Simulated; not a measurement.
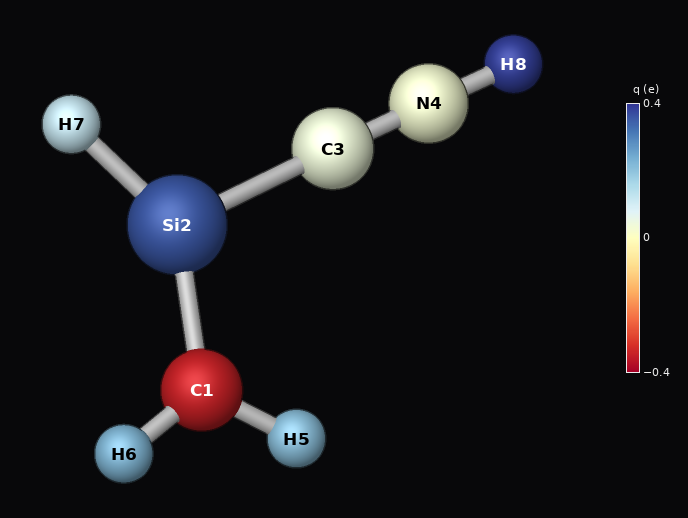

Atoms are coloured by their Mulliken charges. State: charge +1, singlet. Computed geometry: PBE0-D4/def2-TZVP optimisation. No frequency run is at hand to confirm it as a minimum. Properties computed with RKS PBE0-D4/def2-TZVP.

Give the Mulliken charges atom by atom.

```json
{"atom": "C1", "value (e)": "−0.34"}
{"atom": "Si2", "value (e)": "0.35"}
{"atom": "C3", "value (e)": "0.04"}
{"atom": "N4", "value (e)": "0.03"}
{"atom": "H5", "value (e)": "0.20"}
{"atom": "H6", "value (e)": "0.22"}
{"atom": "H7", "value (e)": "0.12"}
{"atom": "H8", "value (e)": "0.39"}
```

Mulliken values depend strongly on the basis set and can even reverse the polarity of a bond.

Run time: the PBE0-D4/def2-TZVP run behind this (8 atoms in its input) took 40 s (wall time) on 2 threads of Intel Xeon Platinum 8259CL. The host was shared, and the program was a development build.
